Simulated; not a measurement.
CH8AsNSi: several calculations on one system

## 1. Relaxation

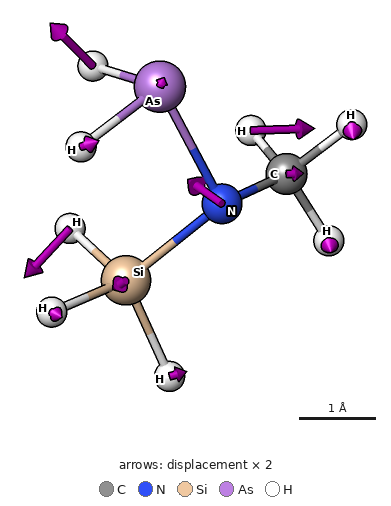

This is a relaxation of CH8AsNSi. The starting structure is drawn; purple arrows show the displacements, magnified 2 times. The two geometries are superimposed by the best rigid fit.

Style: ball-and-stick. Shown from a free direction.

The run was meant to prepare an end point of a later path (torsion) calculation, from a guessed geometry; whether the relaxed structure still is that end point isn't judged here.

The calculation used RKS PBE-D4/def2-SVP. Settings: no spin polarisation; force threshold 0.015 eV/Å; at most 40 steps.

> What did the optimiser do to the structure, and how much energy did it gain?

Over 8 accepted moves (11 points after the start) the energy falls by 0.472 eV. The largest force component goes from 2.5 to 0.0068 eV/Å. The line search rejected the trial steps at points 3, 6, 9 of the run, counted from 0. The atom that moves furthest after the best rigid fit is an H atom (0.53 Å). By element the largest moves are H 0.53 Å, N 0.43 Å, Si 0.16 Å, C 0.13 Å, As 0.08 Å. Some distances before and after: As–H 1.478 → 1.560 Å, C–H 1.168 → 1.112 Å, C–N 1.418 → 1.462 Å, H–Si 1.470 → 1.514 Å. Bond angles that change, for instance: Si–N–As 107.6° → 120.9°, C–N–Si 107.8° → 120.2°, C–N–As 108.1° → 114.8°. The run took 30 s on 2 threads of Arm Neoverse V2, with other jobs on the host, peak memory 0.17 GiB.

## 2. Relaxation

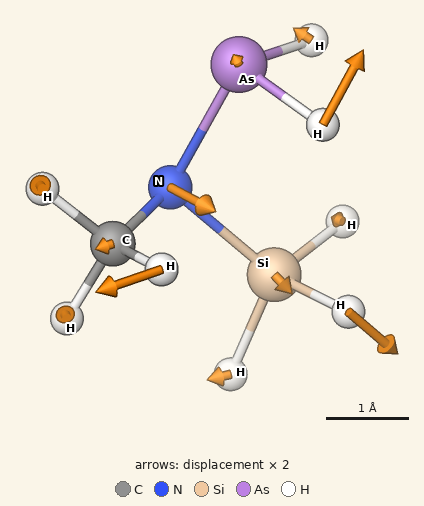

This is a relaxation of CH8AsNSi. The starting structure is drawn; orange arrows show the displacements, 2 times their true length. The two geometries are superimposed by the best rigid fit.

Style: ball-and-stick. Shown at a tilt.

The run was meant to prepare an end point of a later path (torsion) calculation, from a guessed geometry; whether the relaxed structure still is that end point isn't judged here.

These are results of RKS PBE-D4/def2-SVP, not measurements. (no spin polarisation; force threshold 0.015 eV/Å; at most 40 steps)

**What happened in the run?**

The energy falls by 45.2 kJ/mol in 7 accepted moves (9 points after the start). Largest force component: 2.5 eV/Å at the start, 0.013 eV/Å at the end. The line search rejected the trial steps at points 3, 6 of the run, counted from 0. The largest move after the best rigid fit is that of an H atom, 0.53 Å. Largest moves by element: H 0.53 Å, N 0.43 Å, Si 0.17 Å, C 0.12 Å, As 0.09 Å. Some distances before and after: As–H 1.478 → 1.560 Å, C–H 1.168 → 1.112 Å, C–N 1.418 → 1.462 Å, H–Si 1.469 → 1.508 Å. Among the angles between lasting bonds that change: Si–N–As 107.6° → 120.9°, C–N–Si 107.8° → 120.3°, C–N–As 108.1° → 114.8°.

## 3. Path

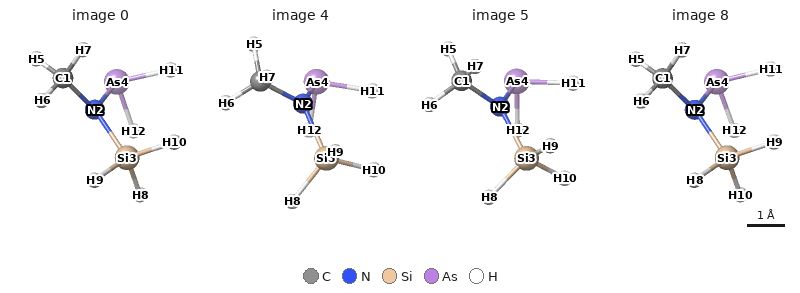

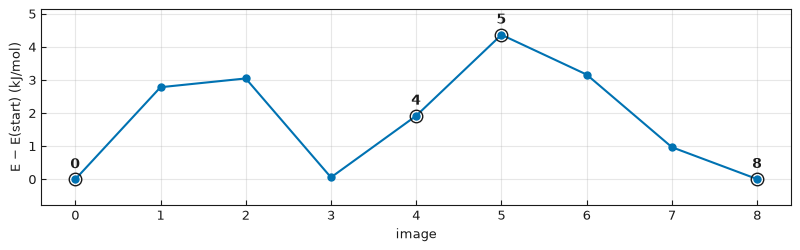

A search for the minimum-energy path of CH₈AsNSi by the nudged elastic band. Images are numbered from 0 (start) to 8 (end). A ball-and-stick model, seen from a free direction.

Method: RKS PBE-D4/def2-SVP. Set-up: 7 movable images; climbing image; force threshold 0.03 eV/Å; iteration limit 60; starting path by image-dependent pair potential.

Question: Describe the mechanism and the energy profile.

Answer: The two ends have the same energy, and the highest point, image 5, lies 4.37 kJ/mol above the start. The profile has 2 maxima (images 2, 5) with a dip at image 3 (+0.06 kJ/mol), so the process runs in steps. The path has more than one stage, and so few images may leave a stage unresolved. No bond forms or breaks between the ends. Among the angles between lasting bonds that change up to the highest image: N2–Si3–H10 114.3° → 108.4°, Si3–N2–As4 120.9° → 125.1°. The band converged in 28 iterations. The largest component of the band force went from 1.1 to 0.021 eV/Å. The climbing image converged on the top of the path. Its vibrational analysis gives one imaginary mode (118i cm⁻¹), as a transition state must have.
